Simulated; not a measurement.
System: Si7B.

Input file:

```
crystal:
  lattice:
    - [5.1565652677, 0.0, 0.0]
    - [0.0, 5.1565652677, 0.0]
    - [0.0, 0.0, 5.1565652677]
  atoms:
    - { symbol: Si, position: [0.226653335, 0.226653335, 0.226653335] }
    - { symbol: Si, position: [0.0, 0.5, 0.5] }
    - { symbol: Si, position: [0.5, 0.5, 0.0] }
    - { symbol: Si, position: [0.5, 0.0, 0.5] }
    - { symbol: Si, position: [0.773346665, 0.226653335, 0.773346665] }
    - { symbol: Si, position: [0.773346665, 0.773346665, 0.226653335] }
    - { symbol: Si, position: [0.226653335, 0.773346665, 0.773346665] }
    - { symbol: B, position: [0.0, 0.0, 0.0] }
basis:
  ecutwfc: 420
kpoints:
  mp_grid: { grid: [6, 6, 6] }
hamiltonian:
  xc: pbe
scf:
  occupations: { method: gaussian, width: 0.1 }
output:
  forces: true
  stress: true
  eigenvalues: true
  write_density: true
  write_potential: true
  elf: true
  volumetric_format: npy
relax:
  adjacent_minimum: "off"
  f_tol: 0.01
  max_steps: 30
```

Run with:

```sh
dft run input.yaml --threads 1 --pin off --max-ram 2560MiB --backend cpu --events-out ev --progress --plain --runs-dir out
```

Below, planes, directions and counts refer to the conventional cell (a = 5.16 Å, b = 5.16 Å, c = 5.16 Å, α = 90.00°, β = 90.00°, γ = 90.00°).

The fields are those of the relaxed geometry.

Space group P-43m; a cell that goes back to a database of computed crystals (as listed there, or changed since), not necessarily the ambient phase; a generated structure, not necessarily the stable one; changed on purpose from its base cell (volume × 0.94, shape and atoms relaxed); computed pressure about 7 GPa in this cell; computed without spin polarisation.

Method: DFT PBE, scalar-relativistic, plane waves, PAW.

Predict the valence pseudo-density and electron localisation function between the atoms.

Answer. Si–B (2.02 Å): ρ at the midpoint is about 0.68 e/Å³; the ELF peaks at about 0.95 between the atoms.
Si–Si (2.31 Å): the density is about 0.59 e/Å³ at the midpoint; the ELF peaks at about 0.95 between the atoms.

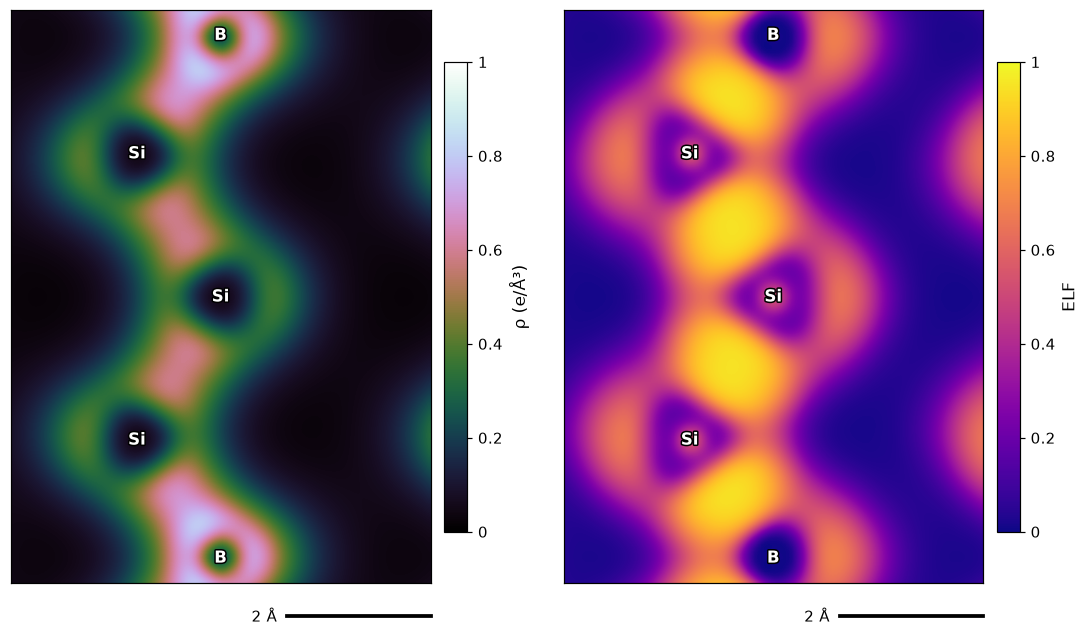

Computed valence pseudo-density and electron localisation function on the (101) plane of the conventional cell, in this order. 

In a PAW calculation such maps are meaningful between the atoms, not at the nuclei.

Run time: the PBE relaxation behind this (8 atoms in its input) needed 6.8 s of wall time on one thread of AMD EPYC 9R45 (Zen 5), with a peak memory of 0.39 GiB. The host was shared, and the program was a development build.
